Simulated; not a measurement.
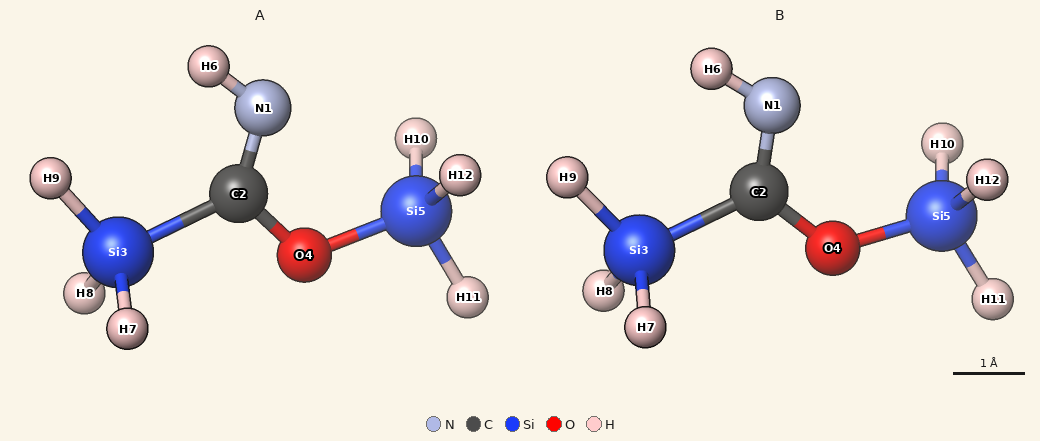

Two geometries of CH₇NOSi₂, drawn at one scale. One is the start of a relaxation, the other its converged end. Style: ball-and-stick. Shown at a tilt.

All numbers below come from RKS PBE0/def2-SVP. Set-up: no spin polarisation; force threshold 0.02 eV/Å; at most 50 steps.

**Which of the two is the end point?**

Structure A is the relaxed one. The run was meant to prepare an end point of a later path (hydrogen shift) calculation, from a guessed geometry; whether the relaxed structure still is that end point isn't judged here. Over 9 accepted moves (10 points after the start) the energy falls by 7.26 kcal/mol. Largest force component: 2 eV/Å at the start, 0.0076 eV/Å at the end. The line search rejected the trial step at point 9 of the run, counted from 0. The atom that moves furthest after the best rigid fit is H6 (0.25 Å). Largest moves by element: H 0.25 Å, N 0.18 Å, O 0.16 Å, Si 0.11 Å, C 0.03 Å. Among the contacts that change: N1–Si5 3.038 → 2.762 Å, Si3–H8 1.419 → 1.491 Å, O4–Si5 1.649 → 1.720 Å, Si3–H9 1.545 → 1.493 Å. Among the angles between lasting bonds that change: C2–O4–Si5 127.7° → 117.1°, N1–C2–Si3 121.5° → 129.2°, O4–Si5–H11 108.2° → 101.8°.

Cost: the PBE0/def2-SVP relaxation behind this (12 atoms in its input) took 42 s on 2 threads of Arm Neoverse V1, with a peak memory of 0.26 GiB. The command was `dft run input.yaml --threads 2 --pin off --max-ram 3072MiB --backend cpu --events-out ev --progress --plain --runs-dir out`. The host was shared, and the program was a development build.
